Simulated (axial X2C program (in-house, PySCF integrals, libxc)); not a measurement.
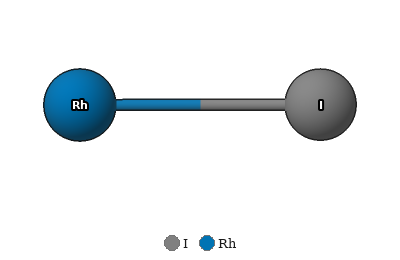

Figure 1. The molecule at the reference distance of 2.536 Å.

## Relativistic diatomic calculation for IRh⁻

- system: IRh⁻, single determinant with Ω = 3/2 (not the lowest found). The distance is the PBE0 minimum at charge −1.
- method: expectation values, HF and Kohn-Sham, two-component X2C with atomic mean-field Coulomb and Gaunt terms, I dyall-acv3z, Rh dyall-acv3z (cores contracted) (axial X2C program (in-house, PySCF integrals, libxc))

**The input**
```
{"zs": [53, 45], "q": -1, "bas": ["dyall-acv3z", "dyall-acv3z"], "r0": 2.58, "levels": ["PBE0", "HF", "PBE", "TPSSh", "LDA"], "nst": 3}
```

The line is the task of a batch: nuclear charges, charge, bases, the levels to run, a first guess of the distance and further settings. This report covers the levels named above. The log is that of the reference distance.

Launched within a batch (the task file carries these settings):
```bash
python <driver script> task.json out
```

**Log**
```
two-component X2C + atomic mean field  PBE0
basis functions 299  fitting functions 1412  grid points 5807
iter        total energy     max residual
   1     -11888.028471585     9.63e+00
   2     -11893.816187589     4.31e-02
   3     -11885.712529935     3.74e-01
   4     -11893.815444839     3.42e-02
   5     -11893.881394774     4.82e-03
   6     -11893.878035557     1.35e-02
   7     -11893.884969774     2.99e-03
   8     -11893.885304594     7.94e-04
   9     -11893.885327207     2.90e-04
  10     -11893.885332702     9.26e-05
  11     -11893.885334478     8.02e-05
  12     -11893.885335787     7.13e-05
  13     -11893.885337082     6.22e-05
  14     -11893.885339727     4.18e-05
  15     -11893.885341188     2.12e-05
  16     -11893.885341408     1.42e-05
  17     -11893.885341470     1.12e-05
  18     -11893.885341488     1.03e-05
  19     -11893.885341495     1.04e-05
  20     -11893.885341525     9.38e-06
  21     -11893.885341599     8.74e-06
  22     -11893.885341822     7.17e-06
  23     -11893.885342081     4.28e-06
  24     -11893.885342177     3.04e-06
  25     -11893.885342268     1.97e-06
  26     -11893.885342319     2.05e-06
  27     -11893.885342337     1.43e-06
  28     -11893.885342350     1.46e-06
  29     -11893.885342356     1.10e-06
  30     -11893.885342365     1.21e-06
  31     -11893.885342369     3.72e-07
  32     -11893.885342372     7.22e-07
  33     -11893.885342372     5.37e-07
converged
one-electron -17353.60422578  Coulomb 5291.45391217  exact exchange -79.45825811  xc functional -243.19419358  nuclear repulsion 497.66863093  atomic mean-field constant -6.75120800
```

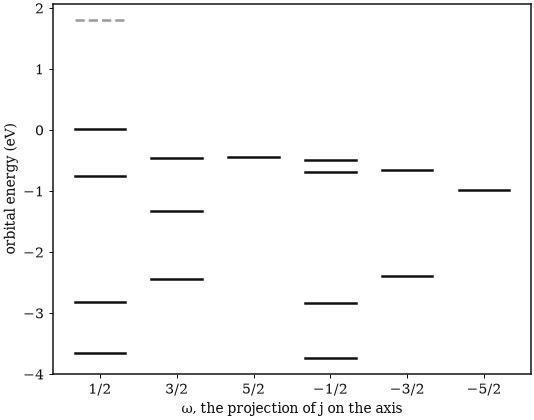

Figure 2. Orbital energies (PBE0) near the frontier at 2.54 Å, filled (solid) and empty (dashed). The highest filled spinor (1/2; 59 % Rh d, 27 % Rh s) lies at 0.02 eV, the lowest empty one (1/2; 76 % Rh p, 20 % Rh s) at 1.80 eV. A filled level above zero is held only by the finite basis .

**What the run reported**

| quantity | value |
| --- | --- |
| outcome | HF and TPSSh not converged |
| hardware | 1 thread of Arm Neoverse V2, 128 GiB of memory available, shared host |
| wall time | 66 s |
| peak memory | 0.75 GiB |

**What went wrong**

The SCF did not converge for HF and TPSSh; the log shown is that of a level that did.
